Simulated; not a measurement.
# F interstitial in BAs: how the atoms around it move

An F interstitial in BAs, a crystal with space group F4̄3m: charge state −1, in a supercell of 55 atoms. The atoms were relaxed with r²SCAN.

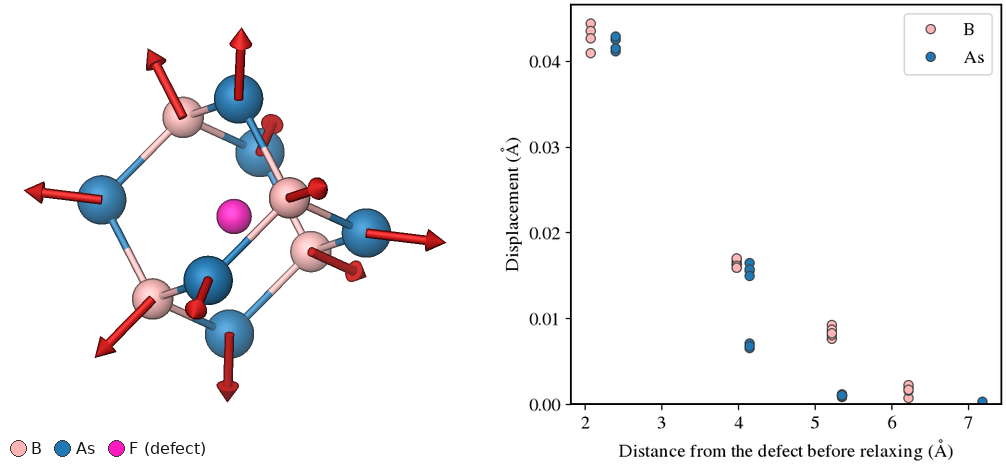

Left: the surroundings of the defect before relaxing, with arrows 34 times as long as the displacements. Right: how far each other atom moves.

The nearest neighbours of the F atom are four B. Their distance from it grows from 2.07 to 2.11 Å on average. The largest displacement of another atom is 0.04 Å; beyond 5.1 Å, half the shortest distance between a defect and its periodic image, no atom moves by more than 0.01 Å.

The run (relaxation of atoms, r2SCAN, B27As27F, 55 atoms, charge -1, k-mesh 2×2×2, cutoff 500 eV) took 7.3 min on 4 threads of Arm Neoverse V1, shared host.
